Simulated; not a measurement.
Consider CClInO (charge −1, doublet).

```json
{"atom": "C", "x (Å)": "0.6436", "y (Å)": "-0.8168", "z (Å)": "-0.8273"}
{"atom": "Cl", "x (Å)": "-0.3946", "y (Å)": "2.5921", "z (Å)": "0.4619"}
{"atom": "In", "x (Å)": "-1.3667", "y (Å)": "0.1526", "z (Å)": "0.1550"}
{"atom": "O", "x (Å)": "1.2956", "y (Å)": "-1.6851", "z (Å)": "-1.2948"}
```

Geometry: PBE-D3(BJ)/def2-SVPD; core potentials replace the inner electrons of In; the highest occupied orbital lies above zero, a sign that basis and functional describe the outermost electron poorly.

Theory: isolated molecule in a Gaussian basis; Kohn-Sham density functional theory, functional PBE0.

What can the converged electron density, electron localisation function and spin density tell about the bonding?

Answer. C–O (1.18 Å): ρ at the midpoint is about 3.6 e/Å³; the ELF peaks at about 0.85 between the atoms (a short, multiple covalent bond).
C–In (2.44 Å): ρ is about 0.32 e/Å³ halfway; the ELF peaks at about 0.95 in the valence shell of C, 0.7 Å from its nucleus, and drops to about 0.10 between the two atoms.
In–Cl (2.64 Å): ρ is about 0.32 e/Å³ halfway; the ELF peaks at about 0.85 in the valence shell of Cl, 0.8 Å from its nucleus, and drops to about 0.15 between the two atoms.
The unpaired spin (1 electron) lies mostly on In3 (about 0.5), C1 (about 0.4) and O4 (about 0.2), in electrons by Hirshfeld's partition.

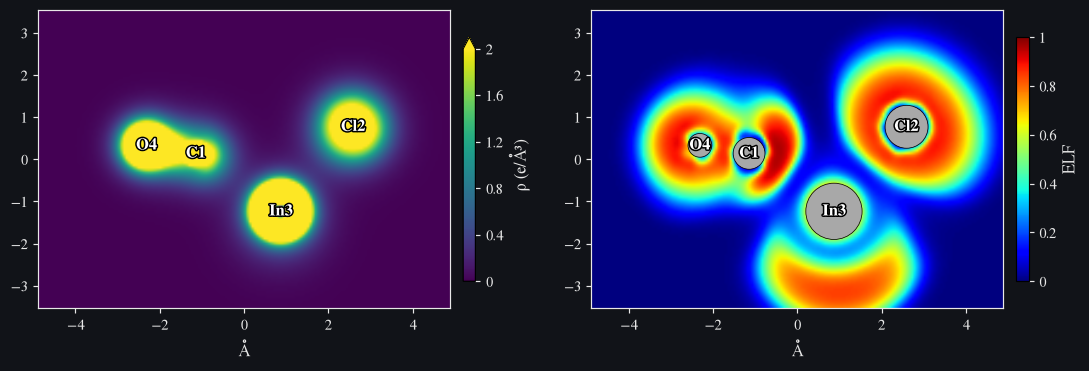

Computed electron density and electron localisation function on the molecular plane, in this order. Grey discs cover the atomic cores in the ELF map. 

Cost: the run behind this (4 atoms in its input) took 13 s (wall time) on 2 threads of Intel Xeon Platinum 8259CL (Skylake/Cascade Lake). Launch command: `dft run input.yaml --threads 2 --pin off --max-ram 4350MiB --events-out events.jsonl --progress --plain --runs-dir runs`. The host was shared, and the program was a development build.
